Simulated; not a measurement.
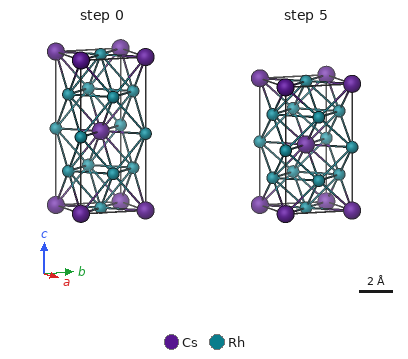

The structure of a crystal of CsRh$_{3}$ (built on the TiAl3 (D0_22)_139 type) (coarse preliminary run) before (left) and after (right) a relaxation, at one scale.

A ball-and-stick model of the conventional cell (2 times the calculation's cell), seen slightly off an axis. Lengths and directions refer to the drawn axes.

Case: TiAl3 (D0_22) type (I4/mmm, No. 139).

Theory: DFT PBE, scalar-relativistic, plane waves, PAW. Settings: plane-wave cutoff 420 eV; k-point mesh 6 × 6 × 6; occupations gaussian; smearing width 0.1 eV; no spin polarisation; cell and atoms relaxed; force threshold 0.04 eV/Å; at most 70 steps.

Question: Describe what moved and what it gained.

Answer: No atom moves by more than 0.005 Å relative to the cell. Cell: a = b 4.226 → 4.345 Å (+2.8 %), c 9.441 → 7.799 Å (−17.4 %). Volume −12.7 %. Among the contacts that change: Rh–Rh 3.168 → 2.919 Å, Cs–Rh 3.168 → 2.919 Å, Rh–Rh 2.988 → 3.072 Å, Cs–Rh 2.988 → 3.072 Å. The space group stays I4/mmm (No. 139). After 4 accepted moves (5 points after the start) the energy has fallen by 136 meV per atom. All forces vanish by symmetry, so only the cell relaxes. Pressure: −8.39 GPa at the start and 0.01 GPa at the end. The SCF was repeated once at an unchanged geometry on a basis and grid sized afresh for the cell, which shifted the energy by 0.6 meV per atom at most. The run took 32 s on 1 thread of Arm Neoverse V1, on a shared host, peak memory 0.41 GiB.
